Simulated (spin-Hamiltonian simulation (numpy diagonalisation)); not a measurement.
# Powder EPR of an aluminium centre at 9.6 GHz

The curve is the simulated first-derivative EPR signal of a spin-1/2 centre with an aluminium nucleus in a powder at 9.6 GHz. The parameters are chosen ones, not those of a real sample.

```
                    parameter                   value
              electron spin S                     1/2
              g along x, y, z  1.9983, 2.0079, 1.9935
  A(²⁷Al) along x, y, z (MHz)           769, 769, 820
                     isotopes                 natural
    microwave frequency (GHz)                     9.6
line width, peak to peak (mT)                    0.91
```

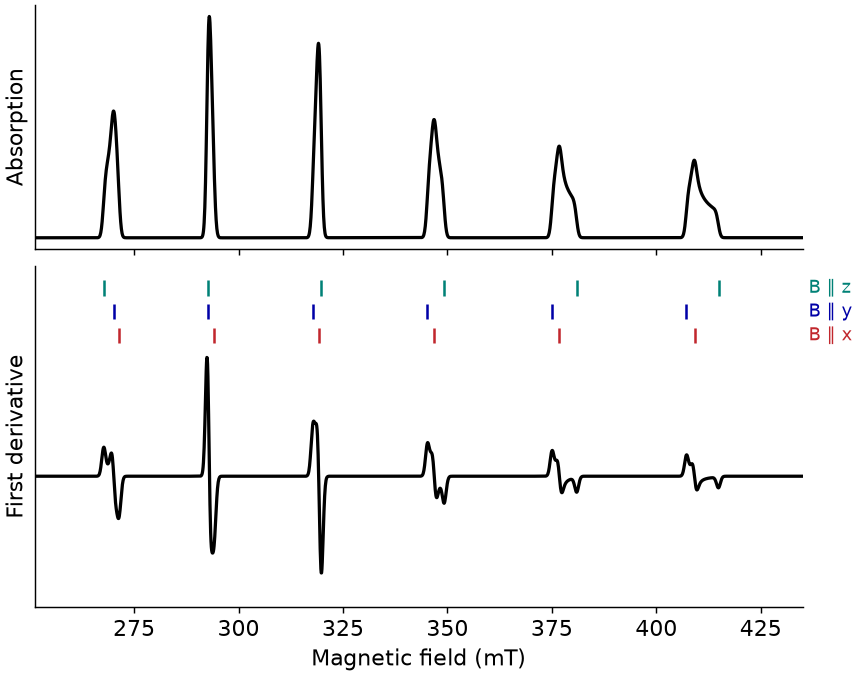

The marks above the curve show where single crystallites absorb with the field along the named axis, the nucleus included.

**How do the six marks for a field along z give the size of the hyperfine constant?** They run from 267.7 to 414.9 mT, 29.44 mT a step on average. With g = 1.994, |A| = g μ_B ΔB / h = 821 MHz, close to the 820 MHz put in.
